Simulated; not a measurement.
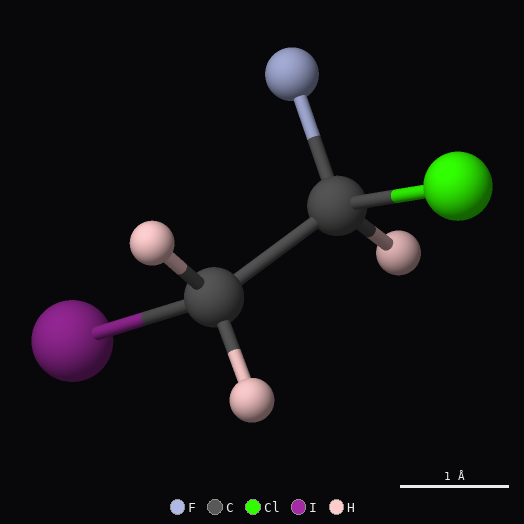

The structure as it stands in the input.

Input:

```yaml
crystal:
  periodic: [false, false, false]
  atoms:
    - {symbol: F, position_ang: [-0.496838, 0.157238, 1.654791]}
    - {symbol: C, position_ang: [0.396919, 0.033019, 0.645438]}
    - {symbol: Cl, position_ang: [1.384982, -1.424909, 0.938254]}
    - {symbol: C, position_ang: [-0.298779, -0.123749, -0.675219]}
    - {symbol: I, position_ang: [-1.381230, 1.646729, -1.186098]}
    - {symbol: H, position_ang: [1.079056, 0.882933, 0.674660]}
    - {symbol: H, position_ang: [0.422642, -0.286776, -1.470696]}
    - {symbol: H, position_ang: [-1.014652, -0.941585, -0.636930]}
basis:
  gaussian: {orbitals: def2-SVP}
hamiltonian: {xc: {name: PBE}}
md: {timestep: 0.5 fs, n_steps: 50, ensemble: nvt_langevin, temperature: 700, initial_velocities: maxwell_boltzmann, friction: 0.01, seed: 356}
```

Command:

```sh
dft run in.yaml --threads 4 --pin off --events-out ev --progress --plain --max-ram 10444MiB
```

Output (its end):

```
mean field -25444.30148074 eV, -935.0608326503 hartree, gradient 1.6e-5 eV, S^2 0.000000; 1 other end points of the search recorded, 0 dependent functions left out
the calculation of the forces begins
reference -25444.30150936 eV, -935.0608337020 hartree; 33, 33 occupied and 68, 68 virtual orbitals, 1149 factors
md step    50: t =    25.00 fs  T =   504.8 K  F+E_penalty+E_count = -25444.30148074 eV  E_kin = 0.522046 eV  (29 SCF iters)
Total energy: -25444.30150936 eV, -935.0608337020 hartree
Atom 0 at    -0.632904     0.161855     1.441777 Å, force    -0.633565     0.313724     0.622822 eV/Å
Atom 1 at     0.386729     0.037523     0.588769 Å, force     1.390114    -0.256440     0.339234 eV/Å
Atom 2 at     1.299987    -1.462532     1.115677 Å, force     0.294652     0.146255    -0.140706 eV/Å
Atom 3 at    -0.083862    -0.191899    -0.773813 Å, force    -2.035965     1.279051    -1.572130 eV/Å
Atom 4 at    -1.329050     1.711339    -1.184759 Å, force     0.288681    -0.062455    -0.261965 eV/Å
Atom 5 at     1.051529     0.932127     0.604142 Å, force     0.189707    -0.255892     0.490088 eV/Å
Atom 6 at     0.564013    -0.203759    -1.677427 Å, force     0.120986    -0.328325     0.668677 eV/Å
Atom 7 at    -0.994784    -0.804750    -0.796586 Å, force     0.385390    -0.835920    -0.146020 eV/Å
Dipole moment:     0.180730    -0.051256    -0.201594 e Å
```

Self-consistency was reached.

The run behind this (8 atoms in its input) took 51 s of wall time on 4 threads of Arm Neoverse V2. The host was shared with other jobs. The program was a development build.
